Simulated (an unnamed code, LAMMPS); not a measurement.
# Amorphous Zn25Hg15S40 (80 atoms): cost and accuracy of settings, part 3 of 3

Aim: see how far forces, energy and pressure of amorphous Zn25Hg15S40 (80 atoms) move when the settings change, and what each change costs. A setting counts as converged where the r.m.s. difference of forces stays under 1 % of the r.m.s. force.

unnamed code; Kohn-Sham DFT, PBE, PAW (set soft_2), plane waves.

The cell: 25 Zn, 15 Hg and 40 S. The quench rate of 3 K/ps far exceeds what a furnace or splat quench reaches. The starting topology of bonds comes from the classical model. The Brillouin zone is sampled at Γ only, in a cell whose shortest periodic width is 12 Å. Spin–orbit coupling is left out.

So far. Step 7 (Functional r2SCAN (500 eV)): Forces differ from the reference by 49 meV/Å r.m.s., 17 % of their size; the pressure by -1.9 GPa. Step 8 (Changed: scf.n_extra_bands = 4 and …): Forces differ from the reference by 21 meV/Å r.m.s., 7.1 % of their size, far over a tolerance of 1 %; the energy by +1.1 meV/atom.

**10. What the reference run shows**

The comparisons rest on this run, so its electronic structure is set out here.

Neighbours are counted within 2.88 Å (S-Zn), 3.02 Å (S-Hg).

Length of the force by element and coordination:

```tsv
element	coordination	atoms	mean length of the force (eV/Å)	spread	least	most
Hg	all	15	0.474	0.171	0.138	0.768
Hg	3	5	0.496	0.149	0.363	0.768
Hg	4	10	0.464	0.180	0.138	0.718
S	all	40	0.541	0.186	0.239	1.10
S	3	6	0.474	0.211	0.281	0.857
S	4	33	0.558	0.179	0.239	1.10
S	5	1	0.404	0	0.404	0.404
Zn	all	25	0.339	0.163	0.101	0.730
Zn	3	1	0.730	0	0.730	0.730
Zn	4	23	0.321	0.147	0.101	0.696
Zn	5	1	0.380	0	0.380	0.380
```

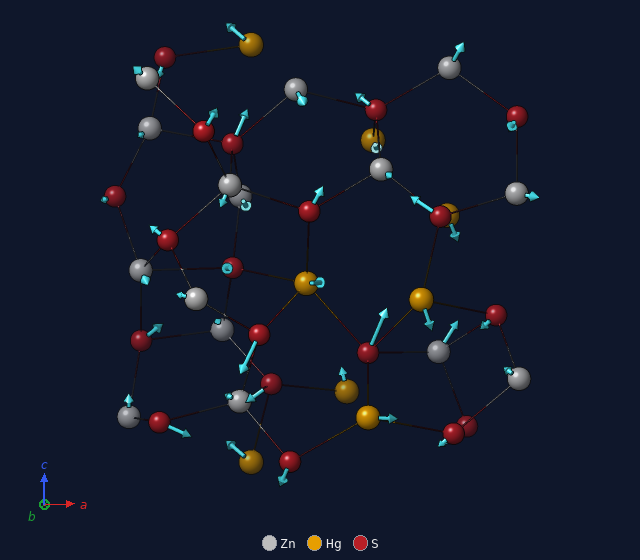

Forces as arrows; the longest in the cell is 1.10 eV/Å. Drawn is a slice 6 Å thick, seen along the normal of the ac plane.

Intrinsic-atomic-orbital charges by element and coordination:

```tsv
element	coordination	atoms	mean charge (e)	spread	least	most
Hg	all	15	0.964	0.0584	0.835	1.05
Hg	3	5	0.912	0.0623	0.835	1.03
Hg	4	10	0.990	0.0341	0.935	1.05
S	all	40	-1.13	0.0895	-1.26	-0.913
S	3	6	-0.982	0.0695	-1.11	-0.913
S	4	33	-1.16	0.0636	-1.26	-0.993
S	5	1	-1.07	0	-1.07	-1.07
Zn	all	25	1.23	0.0308	1.09	1.25
Zn	3	1	1.09	0	1.09	1.09
Zn	4	23	1.23	0.0148	1.18	1.25
Zn	5	1	1.23	0	1.23	1.23
```

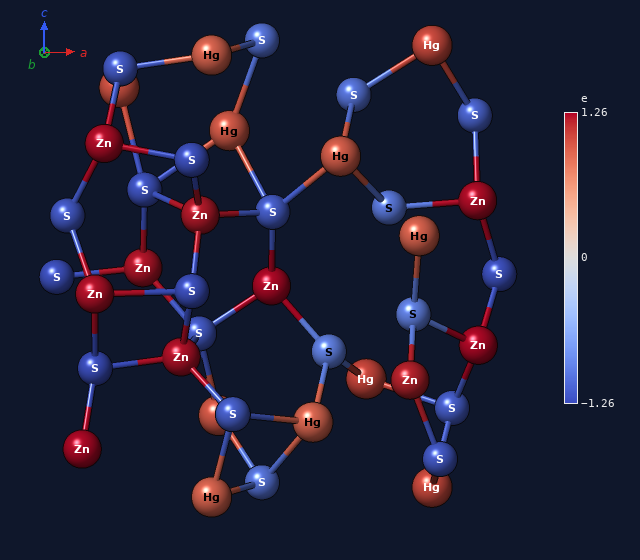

Atoms coloured by intrinsic-atomic-orbital charge. Drawn is a slice 6 Å thick, seen along the normal of the ac plane.

Bader charges by element and coordination:

```tsv
element	coordination	atoms	mean Bader charge (e)	spread	least	most
Hg	all	15	0.485	0.0429	0.359	0.535
Hg	3	5	0.452	0.0547	0.359	0.526
Hg	4	10	0.502	0.0212	0.473	0.535
S	all	40	-0.733	0.108	-0.889	-0.487
S	3	6	-0.614	0.0853	-0.777	-0.515
S	4	33	-0.759	0.0951	-0.889	-0.487
S	5	1	-0.610	0	-0.610	-0.610
Zn	all	25	0.882	0.0207	0.814	0.930
Zn	3	1	0.814	0	0.814	0.814
Zn	4	23	0.883	0.0129	0.852	0.905
Zn	5	1	0.930	0	0.930	0.930
```

Density of states as counts of states in windows of 1 eV (from the Fermi level), total and the larger projections:

```tsv
from (eV)	to (eV)	total	Zn d	S p	Hg d	Zn s	S s
-18	-14	0.0	0.0	0.0	0.0	0.0	0.0
-14	-13	26.2	0.4	0.2	0.5	2.8	21.1
-13	-12	46.5	1.2	0.3	1.1	1.9	40.9
-12	-11	7.3	0.2	0.1	0.2	0.2	6.4
-11	-9	0.0	0.0	0.0	0.0	0.0	0.0
-9	-8	0.9	0.5	0.0	0.3	0.0	0.0
-8	-7	110.2	47.3	11.8	48.3	1.1	0.2
-7	-6	288.2	185.8	11.7	85.6	1.5	2.0
-6	-5	32.0	3.9	14.2	3.6	4.3	1.0
-5	-4	36.3	2.8	20.5	2.7	4.2	1.7
-4	-3	37.4	2.0	28.0	1.7	1.9	1.4
-3	-2	62.5	2.8	53.1	2.3	0.6	0.5
-2	-1	54.1	2.1	46.5	2.3	0.3	0.3
-1	0	18.3	0.4	15.1	0.5	0.4	0.5
0	1	11.6	0.1	6.2	0.2	0.4	0.3
1	2	18.0	0.1	6.3	0.1	1.8	0.7
2	3	20.1	0.0	4.8	0.1	5.9	0.9
3	4	35.2	0.1	6.8	0.1	10.3	1.0
4	5	38.2	0.1	3.6	0.1	4.0	0.3
```

The stored curve holds about 720 of the 840 electrons; the rest, give or take the few that broadening carries across the Fermi level, lie in deeper levels below its range.

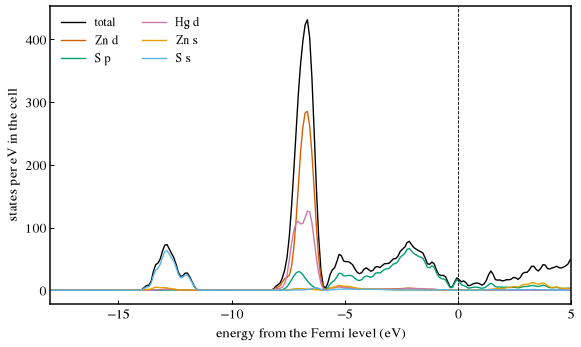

Total and projected density of states, with the broadening of the input.

The levels nearest the highest filled one (over half full), pooled over k-points and spins:

```tsv
level less the highest filled one (eV)	occupation
-0.662	2
-0.573	2
-0.499	2
-0.433	2
-0.0273	1.72
0	1.56
0.0937	0.704
0.311	0.014
0.364	0.005
0.661	0
0.85	0
1.01	0
```

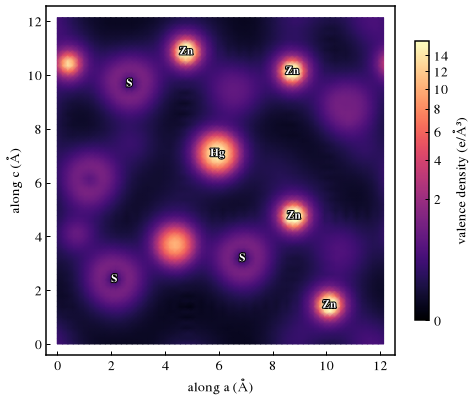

Valence density in the ac plane at fractional y = 0.073, with atoms of Zn and Hg and S within 0.2 Å of it. It is the smooth field of the valence electrons, not physical close to the nuclei. The map starts off the cell's origin, so that atoms lie inside it. The colour scale is stretched toward low values.

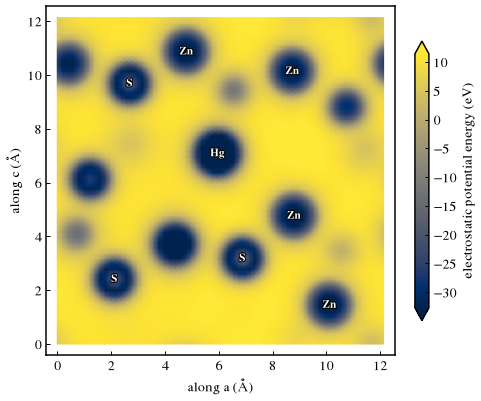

Electrostatic potential energy in the ac plane at fractional y = 0.073, with atoms of Zn and Hg and S within 0.2 Å of it. With pseudopotentials it is smooth inside the atoms' cores, unlike the true potential. The map starts off the cell's origin, so that atoms lie inside it.

Mean intrinsic-atomic-orbital charges: Hg +0.96, S -1.13, Zn +1.23 e. Mean Bader charges: Hg +0.49, S -0.73, Zn +0.88 e. Within 0.4 eV of the Fermi level the largest share is S p (78 % of the projected weight).

**11. Local order**

Bonds and neighbours are counted at the geometry of the runs.

Density 5.51 g/cm³, 22.30 Å³ an atom.

g(r), total and by pair (bins of 0.2 Å):

```tsv
r (Å)	total	S-S	S-Zn	S-Hg	Zn-Zn	Zn-Hg	Hg-Hg
2.20	0.04	0.00	0.14	0.00	0.00	0.00	0.00
2.40	3.69	0.00	11.55	0.39	0.00	0.00	0.00
2.60	1.60	0.00	0.65	7.27	0.00	0.27	0.00
2.80	0.32	0.11	0.00	1.54	0.00	0.00	0.00
3.00	0.17	0.20	0.08	0.52	0.00	0.00	0.00
3.20	0.34	0.51	0.00	0.45	0.00	0.18	3.04
3.40	0.34	0.45	0.12	0.00	0.60	0.96	0.53
3.60	1.42	2.84	0.38	0.46	2.96	1.29	1.94
3.80	1.68	2.83	0.64	0.40	4.39	1.80	1.71
4.00	1.79	2.83	0.53	0.66	3.29	3.44	1.98
4.20	1.53	1.65	1.16	1.34	1.81	1.96	2.85
4.40	1.15	1.06	1.39	1.11	1.06	0.98	0.65
4.60	0.85	0.38	1.25	1.18	0.10	0.80	1.20
4.80	0.80	0.54	1.05	1.13	0.39	0.50	0.81
5.00	0.78	0.46	1.11	0.95	0.36	0.61	1.01
5.20	0.66	0.49	0.81	1.09	0.00	0.56	0.23
5.40	0.62	0.52	0.73	0.81	0.31	0.46	0.65
5.60	0.90	0.45	1.71	0.68	0.51	0.48	0.60
5.80	1.14	0.71	1.70	1.29	0.94	0.62	0.55
6.00	1.08	0.89	1.22	1.34	1.39	0.63	0.53
```

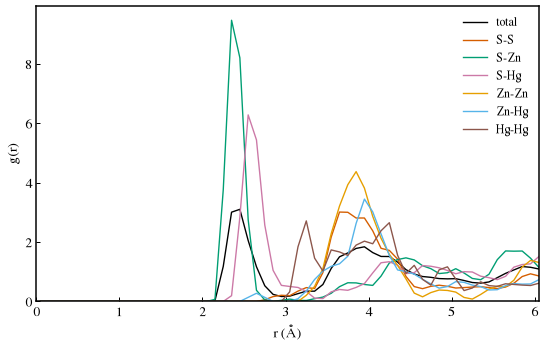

Pair distribution functions, lightly smoothed.

Bonds by pair of elements; cutoffs follow the first minimum of g(r), held within bounds set by covalent radii, and pairs that aren't listed don't count as bonded:

```tsv
pair A-B	cutoff (Å)	bonds	mean length (Å)	spread (Å)	shortest (Å)	B about A	A about B
S-Zn	2.88	100	2.4	0.06	2.29	2.5	4
S-Hg	3.02	55	2.63	0.109	2.47	1.38	3.67
```

How many atoms have how many bonded neighbours:

```tsv
element	mean	3	4	5
Hg	3.67	5	10	0
S	3.88	6	33	1
Zn	4	1	23	1
```

Rings of the network by King's shortest-path rule, up to 12 atoms, one path for each pair of neighbours; H, halogens, alkali and alkaline-earth atoms are left out, and the last column divides by all other atoms, bonded or not:

```tsv
ring size (atoms)	rings	per network atom
4	4	0.05
6	127	1.59
8	25	0.312
10	1	0.012
```

For some of the pairs, g(r) has its first main peak near 2.4 Å (S-Zn), 2.6 Å (S-Hg), 3.8 Å (Zn-Zn), 4.0 Å (Zn-Hg) and 3.2 Å (Hg-Hg). By these cutoffs 67 % of Hg atoms have 4, 82 % of S atoms have 4 and 92 % of Zn atoms have 4 bonded neighbours. Rings of 6 atoms are the most common (81 % of those counted); sizes run from 4 to 10.

Local excerpt of 10 atoms (numbers count through the whole input) about S59, which has 3 bonded neighbours where the commonest count for S is 4; x, y, z are measured from there.

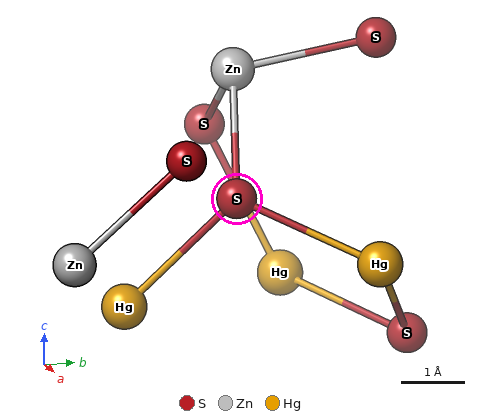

The atoms of the table, within 3.9 Å (arrows a, b, c point along x, y, z); some may hide others; the central atom is ringed.

```tsv
atom	x	y	z	distance (Å)	bonds	intrinsic-atomic-orbital charge (e)	Fx	Fy	Fz (eV/Å)
S59	0.00	0.00	0.00	0.00	3	-0.92	0.06	-0.39	0.27
Zn21	-1.55	0.32	1.78	2.39	4	1.24	0.08	-0.03	0.08
Hg39	-0.56	-1.71	-1.79	2.54	3	0.89	-0.08	0.06	0.38
Hg34	1.17	2.07	-0.94	2.56	4	1.05	0.05	0.08	-0.10
S51	2.22	-1.37	1.13	2.84	3	-0.91	-0.42	-0.64	-0.39
S44	-3.53	0.34	0.49	3.58	4	-1.14	-0.26	-0.04	0.26
S62	-1.15	2.57	2.27	3.62	4	-1.12	-0.47	-0.09	-0.11
Hg29	-2.92	1.44	-1.86	3.75	4	0.97	-0.07	-0.28	0.26
Zn19	2.00	-3.16	-0.52	3.78	4	1.18	0.37	0.03	0.59
S41	-0.72	2.98	-2.48	3.94	5	-1.07	0.37	0.16	0.01
```

The column of bonds counts only the pairs S-Zn within 2.88 Å, S-Hg within 3.02 Å; other neighbours, such as metal atoms beside each other in a compound, aren't counted, and periodic images can show an atom twice.

**12. What came out**

```json
{"free energy per atom": "-4078.5903 eV/atom", "pressure": "0.1441 GPa", "r.m.s. force component": "0.2919 eV/Å", "wall time of the 6 DFT runs": "6.3 min"}
```

**Reading.** No finished run tests a higher cutoff or a denser k-mesh on its own, so convergence there is open, and in a cell without a clear gap sampling can be the largest error. Of the numerical variants, scf.n_extra_bands = 4 and scf.occupations.width = 0.01 (7.1 %) and cutoff 200 eV (25 %) lie over 1 %. Among the changes of functional, dispersion, potentials or spin set against this reference, functional r2SCAN (500 eV) moves the forces most, by 49 meV/Å r.m.s. (17 %).

Counting bands leaves a spacing of only 0.094 eV (at Γ alone), which the smearing bridges: 3 levels are partly filled by over 2 %, so a gap, if any, is small at this level. Counting bonds as in the table, 67 % of Hg atoms have 4, 82 % of S atoms have 4 and 92 % of Zn atoms have 4 bonded neighbours.

**Limits.** The geometry was minimised with a classical potential after classical dynamics and isn't relaxed at this level: its force components are 0.29 eV/Å r.m.s.

Wall times in the study that this comes from, which may hold more runs than are used here (Zn5Hg3S8, 80 atoms), on shared hosts:

| program | run | level | k-mesh | cutoff | hardware | runs | wall time |
| --- | --- | --- | --- | --- | --- | --- | --- |
| unnamed code | SCF and DOS | PBE | 1×1×1 | 420 eV | 8 threads of Intel Xeon Platinum 8259CL at 2.50GHz (Skylake/Cascade Lake) | 2 | 18 s to 2.9 min each |
| unnamed code | SCF and DOS | PBE+D3(BJ) | 1×1×1 | 420 eV | 8 threads of Intel Xeon Platinum 8259CL at 2.50GHz (Skylake/Cascade Lake) | 1 | 22 s |
| unnamed code | SCF and DOS | PBE | 1×1×1 | 1080 eV | 8 threads of Intel Xeon Platinum 8259CL at 2.50GHz (Skylake/Cascade Lake) | 1 | 1.7 min |
| unnamed code | SCF and DOS (altered settings) | PBE | 1×1×1 | 200 eV | 8 threads of Intel Xeon Platinum 8259CL at 2.50GHz (Skylake/Cascade Lake) | 1 | 10 s |
| unnamed code | SCF and DOS | r2SCAN | 1×1×1 | 500 eV | 8 threads of Intel Xeon Platinum 8259CL at 2.50GHz (Skylake/Cascade Lake) | 1 | 58 s |

[Logs are printed without paths, hosts, clocks, repeated set-up lines and the standing remarks that a program may print on its own settings, such as how far it seeks lower states.]

[Hosts, paths, dates, database ids (printed as entryN), source tags and the programs' standing remarks are cut or masked in the printed files.]
